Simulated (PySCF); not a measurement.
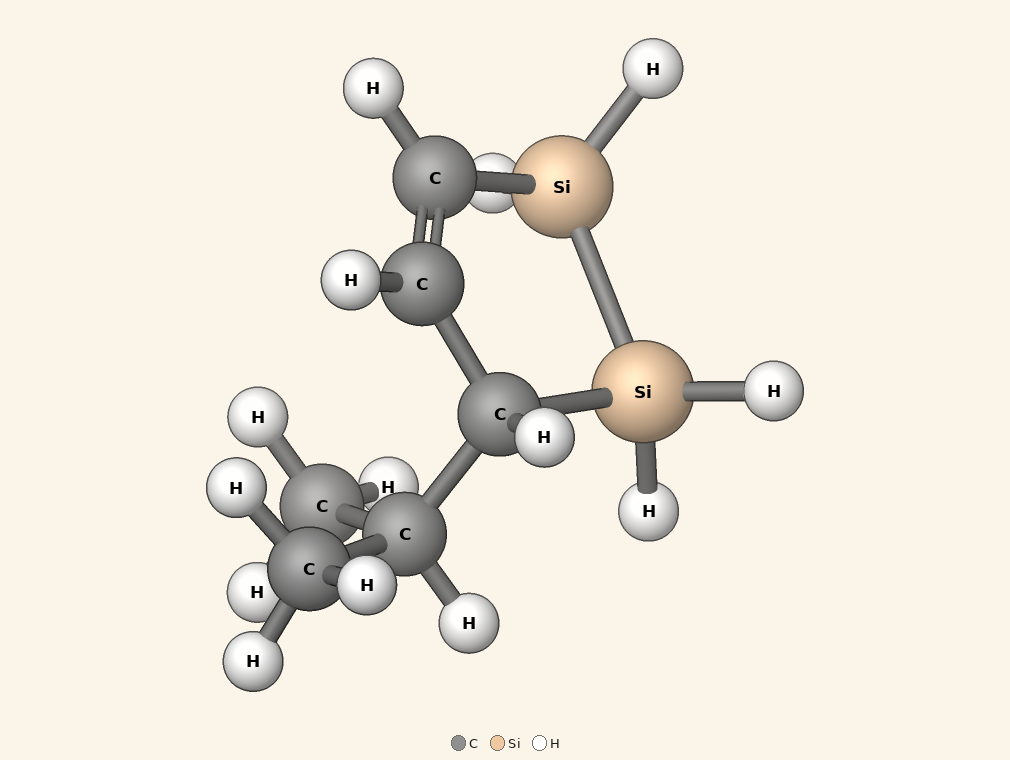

Computed geometry: GFN2-xTB optimisation. No frequency run is at hand to confirm it as a minimum. Method: PBE0/pcSseg-1, gas phase (PySCF 2.14.0).

Predict the main results.

The species is C₆H₁₄Si₂ (`CC(C)[C@@H]1C=C[SiH2][SiH2]1`).
- dipole moment: 0.96 D
- HOMO energy (Kohn–Sham orbital): −7.50 eV
- LUMO energy (Kohn–Sham orbital): −0.30 eV
- HOMO–LUMO gap: 7.20 eV

The geometry is semi-empirical. Around Si such bond lengths and angles can be off by a tenth of an ångström or more and by several degrees, and values that hang on the shape move with them.

Time and hardware: the PBE0/pcSseg-1 NMR shielding run behind this (22 atoms in its input) took 57 s of wall time on one thread of Arm Neoverse V2, with a peak memory of 1 GiB. The host was shared with other jobs.
